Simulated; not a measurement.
**Gd: geometry relaxation**

The run: geometry relaxation of Gd (Im-3m, 1 atom in the cell). Method and program: DFT, PBE, all-electron LAPW, scalar-relativistic, spin-polarised.

It belongs to a series of runs on one base structure; here: bcc relaxed under pressure, LAPW. Figures and captions count atoms from 1; the log counts them from 0 in places.

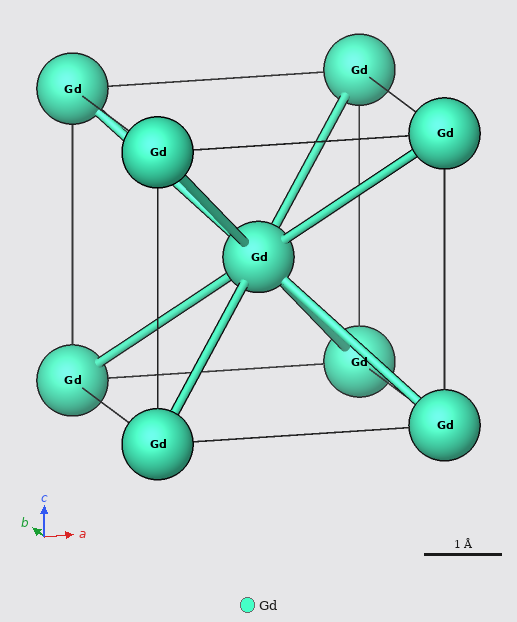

Figure 1. The starting structure (ball-and-stick view of the cell 2 times as large as that of the calculation, set on its symmetry axes, seen slightly off an axis). An atom can appear more than once, as a periodic image. Near neighbours in the periodic cell (some may lie outside the picture): Gd has 8 Gd at 3.38 Å.

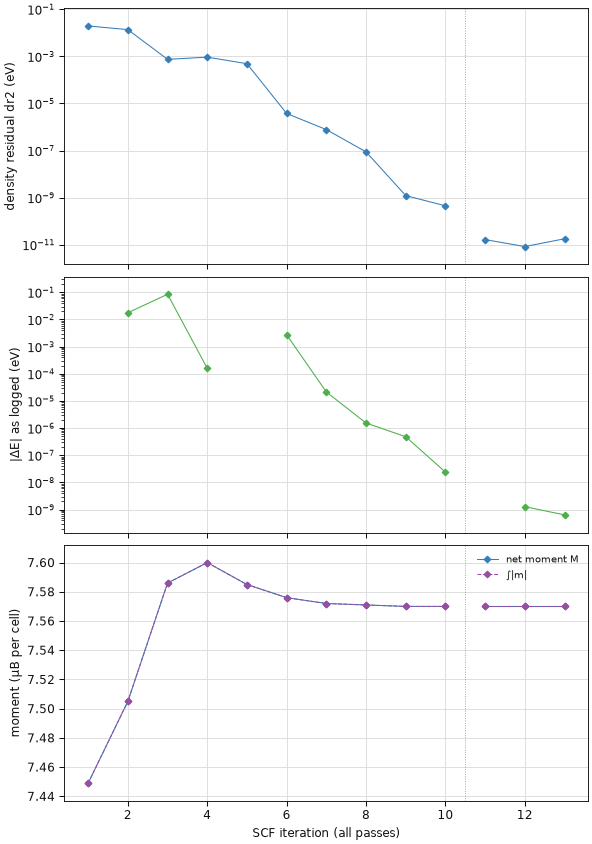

Figure 2. Convergence of the self-consistent field: density residual dr2, size of the energy change and magnetic moment against the SCF iteration. The dotted lines part the SCF passes of the relaxation: geometry steps, rejected trials and re-solves on a re-selected basis. The passes take 10 and 3 iterations. The net moment goes from 7.4 to 7.6 μB per cell.

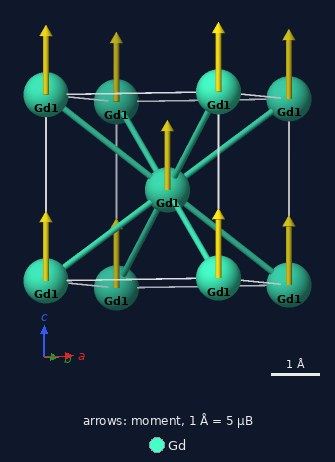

Figure 3. Magnetic moments of the sites as yellow arrows (ball-and-stick view of the cell 2 times as large as that of the calculation, set on its symmetry axes, seen at an oblique angle; atoms are numbered from 1 in the order of the input); small moments hardly show. The run is collinear, so the axis drawn is arbitrary. Site moments: Gd1 (7.37 μB). They are counted near the atoms and needn't add up to the moment of the cell.

These pictures come from the run below.

### The input
```yaml
crystal:
  lattice:
    - [-1.9532748727, 1.9532748727, 1.9532748727]
    - [1.9532748727, -1.9532748727, 1.9532748727]
    - [1.9532748727, 1.9532748727, -1.9532748727]
  atoms:
    - { symbol: Gd, position: [0.0, 0.0, 0.0], spin: 7.0 }
magnetization:
  spin_polarized: true
kpoints:
  mp_grid: { grid: [14, 14, 14] }
scf:
  occupations: { method: fermi_dirac, width: 0.1 }
hamiltonian:
  xc: pbe
  pseudopotentials: { kind: all_electron, lapw: { basis_error: 0.0005 } }
output:
  forces: true
  stress: true
  eigenvalues: true
relax:
  f_tol: 0.005
  max_steps: 12
  cell: { p_target: 4.4, stress_tol: 0.03 }
```

Command:
```bash
dft run input.yaml --threads 2 --pin off --max-ram 7168MiB --backend cpu --events-out ev --progress --plain --runs-dir out
```

### Log
```
The last accepted step is kept in [file] (removed where the run ends without a failure and the disk answers)
LAPW: plane waves up to 7.409 Å⁻¹, error target 5.0e-4 eV per atom; small_component_spin mean_spin; Gd in spheres of 1.641 Å, 34 of its electrons in bands, Dirac shells [] (how accurate: hamiltonian.pseudopotentials.lapw.basis_error, Limitations)
Engine: dft, aarch64-unknown-linux-gnu
Pseudopotentials: kind: all_electron
Pseudopotential: Gd, LAPW, valence charge 34, lapw/all_electron/scalar/gaussian/Gd, Koelling and Harmon's equation, gaussian nucleus
Functional definition: PBE
  parameter kappa = 0.804
  parameter beta = 0.06672455060314922
  exchange = pbe_x(kappa = kappa, mu = beta*pi^2/3)
  correlation = pbe_c(beta = beta)
Crystal: 1 atoms, lattice volume = 29.809 Å³
Basis set: ecut = 209.13061369495207 eV, 201 PW (Γ), exchange–correlation at level 2
Bands: 25, of which v1, the nominal top of the filled ones, is band 17 counted from 1 (16 counted from 0)
Symmetry: 48 space group operations
Space group: Im-3m (ITA 229), of the structure as read, at distance tolerance 3.1e-5 Å
Magnetic group: BNS 229.140 (UNI 1642), of the structure as read, at distance tolerance 3.1e-5 Å
k-points: 104 of 2744
Non-local potential: Gd, projectors of the file, none
Initial density: superposition of atomic densities (chi_scale 0.1, normalization cell)
Starting moments: Σ|m| = 7 μB on 1 of 1 site
Initial wavefunctions: plane waves of lowest kinetic energy (no species holds an atomic orbital)
Functional: x = pbe(κ = 0.804, μ = 0.2195149727645171), c = pbe(β = 0.06672455060314922)
iter 1 solved again at ethr=5.74e-5 eV; its pass at ethr=1.00e-1 eV (dr2=1.95e-2 eV) is discarded
SCF iter   1: F=—  HF=-306693.065883 eV  |F-HF|=—  |Δ(HF+E_count)|=         —  Δρ=9.63e-3 (↑7.71e-3 ↓9.63e-3)  dr2=1.96e-2  dr2_m=1.69e-2  M=7.449 μB ∫|m|=7.449 μB  β_m=0.30  ethr=5.74e-5  ⟨swp⟩=3.1  Hψ=32822  notcnv=0
Mixer restart at iter 1: flushing history
preconditioner: auto → Kerker (q_TF=auto, 2.789 Å⁻¹)  [metal: Δε(μ)=0.013 eV  Ē_g=12.737 eV  σ=0.100 eV  W_gap=0.03  n_scr=12 (ndim 8)  ℏωp=27.2 eV  f_vac=0.000  D(μ)=1.72/eV (n_scr^D=18)]
spin=Collinear: Kerker preconditioning applied to the charge; magnetization (m = ρ↑ − ρ↓) channel mixes plain (no charge-response kernel on spin).
SCF iter   2: F=—  HF=-306693.083549 eV  |F-HF|=—  |Δ(HF+E_count)|=   1.77e-2  Δρ=7.86e-3 (↑6.38e-3 ↓7.86e-3)  dr2=1.37e-2  dr2_m=1.14e-2  M=7.505 μB ∫|m|=7.505 μB  β_m=0.64  ethr=5.74e-5  ⟨swp⟩=2.1  Hψ=15037  notcnv=0
iter 3 solved again at ethr=2.19e-6 eV; its pass at ethr=4.04e-5 eV (dr2=7.43e-4 eV) is discarded
SCF iter   3: F=—  HF=-306693.168372 eV  |F-HF|=—  |Δ(HF+E_count)|=   8.48e-2  Δρ=1.28e-3 (↑1.09e-3 ↓1.28e-3)  dr2=7.47e-4  dr2_m=2.18e-4  M=7.586 μB ∫|m|=7.586 μB  β_m=0.51  ethr=2.19e-6  ⟨swp⟩=2.5  Hψ=26862  notcnv=0
SCF iter   4: F=—  HF=-306693.168212 eV  |F-HF|=—  |Δ(HF+E_count)|=   1.60e-4  Δρ=9.86e-4 (↑9.86e-4 ↓9.12e-4)  dr2=9.27e-4  dr2_m=9.58e-5  M=7.600 μB ∫|m|=7.600 μB  β_m=0.75  ethr=2.19e-6  ⟨swp⟩=3.0  Hψ=17011  notcnv=0
SCF iter   5: F=—  HF=-306693.176242 eV  |F-HF|=—  |Δ(HF+E_count)|=         —  Δρ=7.77e-4 (↑7.06e-4 ↓7.77e-4)  dr2=4.88e-4  dr2_m=7.22e-5  M=7.585 μB ∫|m|=7.585 μB  β_m=0.88  ethr=2.19e-6  ⟨swp⟩=2.8  Hψ=15894  notcnv=0
the basis was enlarged: its passes take 434.5 KiB over the memory plan, 2 of 2 planned eigensolver slots
SCF iter   6: F=—  HF=-306693.178974 eV  |F-HF|=—  |Δ(HF+E_count)|=   2.73e-3  Δρ=1.18e-4 (↑1.18e-4 ↓1.12e-4)  dr2=3.75e-6  dr2_m=2.91e-6  M=7.576 μB ∫|m|=7.576 μB  β_m=0.94  ethr=1.44e-6  ⟨swp⟩=3.0  Hψ=15974  notcnv=0
SCF iter   7: F=—  HF=-306693.178996 eV  |F-HF|=—  |Δ(HF+E_count)|=   2.14e-5  Δρ=3.38e-5 (↑3.38e-5 ↓3.34e-5)  dr2=7.75e-7  dr2_m=1.98e-7  M=7.572 μB ∫|m|=7.572 μB  β_m=0.97  ethr=1.10e-8  ⟨swp⟩=3.3  Hψ=16529  notcnv=0
SCF iter   8: F=—  HF=-306693.178997 eV  |F-HF|=—  |Δ(HF+E_count)|=   1.54e-6  Δρ=1.14e-5 (↑1.14e-5 ↓1.09e-5)  dr2=8.78e-8  dr2_m=2.15e-8  M=7.571 μB ∫|m|=7.571 μB  β_m=0.98  ethr=2.28e-9  ⟨swp⟩=3.0  Hψ=15942  notcnv=0
SCF iter   9: F=—  HF=-306693.178998 eV  |F-HF|=—  |Δ(HF+E_count)|=   4.82e-7  Δρ=1.77e-6 (↑1.77e-6 ↓1.51e-6)  dr2=1.22e-9  dr2_m=3.81e-10  M=7.570 μB ∫|m|=7.570 μB  β_m=0.98  ethr=2.58e-10  ⟨swp⟩=3.0  Hψ=16147  notcnv=0
SCF iter  10: F=-306693.178998 eV  HF=-306693.178998 eV  |F-HF|=4.13e-9  |Δ(HF+E_count)|=   2.40e-8  Δρ=1.04e-6 (↑8.92e-7 ↓1.04e-6)  dr2=4.49e-10  dr2_m=1.76e-10  M=7.570 μB ∫|m|=7.570 μB  ethr=4.83e-12 (applied; sched 3.60e-12)  ⟨swp⟩=3.0  Hψ=17011  notcnv=0
SCF 1 converged in 10 iterations: F = -306693.178998 eV  dr2 = 4.49e-10
relax step   1: F+E_penalty+E_count = -306693.17899755 eV  Δ(F+E_penalty+E_count) = +0.000e0 eV  max|allowed force component| = 0.000e0 eV/Å  Δτ_max = 0.0000 Å  P = +4.394 GPa  Ω = 29.809 Å³  (10 SCF iters, accepted)
Initial density: handed on by an earlier stage of this run
Starting moments: Σ|m| = 7 μB on 1 of 1 site; this step starts from the density that it was given
Initial wavefunctions: those handed on with the density
iter 1 solved again at ethr=4.78e-12 eV; its pass at ethr=1.00e-1 eV (dr2=1.63e-9 eV) is discarded
SCF iter   1: F=—  HF=-306693.178998 eV  |F-HF|=—  |Δ(HF+E_count)|=         —  Δρ=2.95e-7 (↑2.95e-7 ↓2.94e-7)  dr2=1.65e-11  dr2_m=1.32e-11  M=7.570 μB ∫|m|=7.570 μB  β_m=0.65  ethr=5.96e-12 (applied; sched 4.78e-12)  ⟨swp⟩=6.1  Hψ=37472  notcnv=0  reapply=106
preconditioner: auto → Kerker (q_TF=auto, 2.789 Å⁻¹)  [metal: Δε(μ)=0.024 eV  Ē_g=12.741 eV  σ=0.100 eV  W_gap=0.06  n_scr=12 (ndim 8)  ℏωp=27.2 eV  f_vac=0.000  D(μ)=1.79/eV (n_scr^D=18)]
spin=Collinear: Kerker preconditioning applied to the charge; magnetization (m = ρ↑ − ρ↓) channel mixes plain (no charge-response kernel on spin).
SCF iter   2: F=—  HF=-306693.178998 eV  |F-HF|=—  |Δ(HF+E_count)|=   1.28e-9  Δρ=1.91e-7 (↑1.91e-7 ↓1.89e-7)  dr2=8.37e-12  dr2_m=6.35e-12  M=7.570 μB ∫|m|=7.570 μB  β_m=0.65  ethr=4.32e-12 (applied; sched 1.00e-12)  ⟨swp⟩=2.0  Hψ=15532  notcnv=0
SCF iter   3: F=-306693.178998 eV  HF=-306693.178998 eV  |F-HF|=1.51e-9  |Δ(HF+E_count)|=  6.40e-10  Δρ=5.71e-7 (↑4.73e-7 ↓5.71e-7)  dr2=1.79e-11  dr2_m=6.98e-11  M=7.570 μB ∫|m|=7.570 μB  ethr=4.32e-12 (applied; sched 1.00e-12)  ⟨swp⟩=2.0  Hψ=15529  notcnv=0
SCF 2 converged in 3 iterations: F = -306693.178998 eV  dr2 = 1.79e-11
relax step   2: F+E_penalty+E_count = -306693.17899755 eV  Δ(F+E_penalty+E_count) = -2.736e-9 eV  max|allowed force component| = 0.000e0 eV/Å  Δτ_max = 0.0000 Å  P = +4.393 GPa  Ω = 29.809 Å³  stress off target by 6.51e-3 GPa  SCF on the basis re-selected at this cell (its energy is not comparable with the rows above)  (3 SCF iters)
basis re-selected at this cell: Δ(F+E_penalty+E_count) = -2.736e-9 eV, ΔP = -0.000 GPa vs the last step (what re-selecting the basis moved, after the strain that the cell walked since its last selection, with what the two solves' SCF thresholds leave and, on support functions, any second-order correction that the steps lacked; it is no measure of the basis error at this ecutwfc). This SCF's stress stands 6.51e-3 GPa from its target on what of the cell is left free (relax.cell.stress_tol is 3.00e-2 GPa) and its largest allowed force component is 0.00e0 eV/Å (relax.f_tol is 5.00e-3 eV/Å): within both
SCF converged after 3 iterations
Magnetization: 7.5697 μB (20.7848 up, 13.2152 down)
Absolute magnetization: 7.5697 μB (∫|ρ↑−ρ↓|)
Spin contamination: 0.0108 ħ² per cell (⟨S²⟩ above its minimum at these occupations)
Per-site moments (μB) at R_I (Å): [(7.368643409410456, 1.6408380660716495)]
Free energy (F): -306693.178998 eV
Harris-Foulkes:  -306693.178998 eV  (|F-HF|=1.51e-9)
Internal energy: -306693.115069 eV  (E = F + TS)
E sigma→0 (E₀):  -306693.147033 eV
Entropy (-TS):   -0.063929 eV (-63.929 meV/atom)
Fermi energy:    15.995360 eV
--- Per-component energies (eV) ---
  E_band       = -2721.992339
  E_kinetic    = 333375.177923
  E_xc         = -6805.654169
  E_electrostatic = -633262.638823  (all electrons and nuclei)
  E_smearing   = -0.063929  (= −TS)
  E_closure    = 0.000000  (closes the sum)
  E_atoms      = -306679.178813  (free atoms, spherical and without spin; not in F)
  Σ components = -306693.178998   (vs F -306693.178998, Δ=0.00e0)
  Basis errors (estimates in eV, not in F): energy 1.3e-4 per atom: plane waves 1.1e-4 (5.8e-5 summed), levels above the bands 4.8e-32, relativity 2.4e-7, radial functions 2.2e-5, core shells 5.0e-8; eigenvalues (radial functions only) 1.9e-7; not estimated: angular momenta, meshes, grids; target (lapw.basis_error) 5.0e-4; muffin-tin radii Gd 1.641 Å
--- Forces (eV/Å), atoms counted from 1 ---
  atom   1  Gd     0.00000000    -0.00000000    -0.00000000
  max |Σ_I F_I| component: 4.93e-32 eV/Å
--- Stress (GPa, compression-positive) ---
        4.393494       0.000000       0.000000
        0.000000       4.393494       0.000000
        0.000000       0.000000       4.393494
  P = ⅓ Tr σ = 4.3935 GPa (43.935 kbar)
--- Band table (eV; the first three rows and the last of 208) ---
  k-point 0 ↑: bands = ["-255.7984", "-255.7984", "-255.7984", "-127.3268", "-127.3268", "-127.3268", "-127.3169", "-127.3169", "-29.0615", "-6.0165", "-6.0165", "-6.0165", "10.8145", "11.4162", "11.4162", "11.4162", "11.5886", "11.5886", "11.5886", "11.6301", "17.3681", "17.3681", "17.3681", "19.8568", "19.8568"]
  k-point 1 ↑: bands = ["-255.7984", "-255.7984", "-255.7984", "-127.3268", "-127.3268", "-127.3268", "-127.3169", "-127.3169", "-29.0563", "-6.0694", "-6.0325", "-6.0169", "10.9806", "11.4187", "11.4202", "11.4219", "11.5827", "11.5860", "11.5862", "11.6217", "17.2521", "17.3306", "17.5444", "19.6657", "19.8580"]
  k-point 2 ↑: bands = ["-255.7984", "-255.7984", "-255.7984", "-127.3268", "-127.3268", "-127.3268", "-127.3169", "-127.3169", "-29.0417", "-6.2146", "-6.0768", "-6.0180", "11.4250", "11.4286", "11.4383", "11.4527", "11.5667", "11.5709", "11.5802", "11.6083", "16.9493", "17.1531", "18.0606", "19.3735", "19.8779"]
  k-point 103 ↓: bands = ["-249.8356", "-249.8356", "-249.8356", "-121.4168", "-121.4168", "-121.4168", "-121.4125", "-121.4125", "-25.6686", "-4.3452", "-4.3452", "-4.3452", "14.5324", "14.5324", "16.5778", "16.6679", "16.6679", "16.6679", "16.9065", "16.9065", "16.9065", "23.6263", "23.6263", "23.6263", "24.0321"]
--- Relaxed structure (1 steps of the walk, 1 accepted, 1 SCFs on fresh bases) ---
  F+E_penalty+E_count = -306693.17899755 eV   max|allowed force component| = 0.000e0 eV/Å   (the final SCF, on the basis selected at the relaxed cell)
  cell:  # Å, volume = 29.8092 Å³
    - [-1.9532748727, 1.9532748727, 1.9532748727]
    - [1.9532748727, -1.9532748727, 1.9532748727]
    - [1.9532748727, 1.9532748727, -1.9532748727]
  atoms:
    - { symbol: Gd, position: [0.0, 0.0, 0.0] }
```

### Trajectory as extended XYZ (Å, eV, eV/Å), 2 frames, from step=1 to step=2
```
1
Lattice="-1.9533 1.9533 1.9533 1.9533 -1.9533 1.9533 1.9533 1.9533 -1.9533" Properties=species:S:1:pos:R:3:forces:R:3 step=1 energy=-306693.17900 pressure_GPa=4.39
Gd    0.0000    0.0000    0.0000    0.0000   0.0000   0.0000
1
Lattice="-1.9533 1.9533 1.9533 1.9533 -1.9533 1.9533 1.9533 1.9533 -1.9533" Properties=species:S:1:pos:R:3:forces:R:3 step=2 energy=-306693.17900 pressure_GPa=4.39
Gd    0.0000    0.0000    0.0000    0.0000   0.0000   0.0000
```

### Results in brief

```csv
quantity,value
outcome,converged
space group (tolerance 0.01 Å),Im-3m (229)
electrons in bands (core shells apart),34
free energy,−306693.1790 eV
Fermi energy,15.995 eV
net moment of the cell,7.57 μB
integrated absolute moment,7.57 μB
pressure,4.39 GPa
final volume,29.81 Å³
largest force (length of the vector) at the end,under 0.001 eV/Å
final cell,"a = 3.383 Å, b = 3.383 Å, c = 3.383 Å, α = 109.47°, β = 109.47°, γ = 109.47°"
hardware,"2 threads of Arm Neoverse V2, 112 GiB of memory available, shared host"
wall time,22 s (CPU time 43 s)
peak memory,0.51 GiB
```
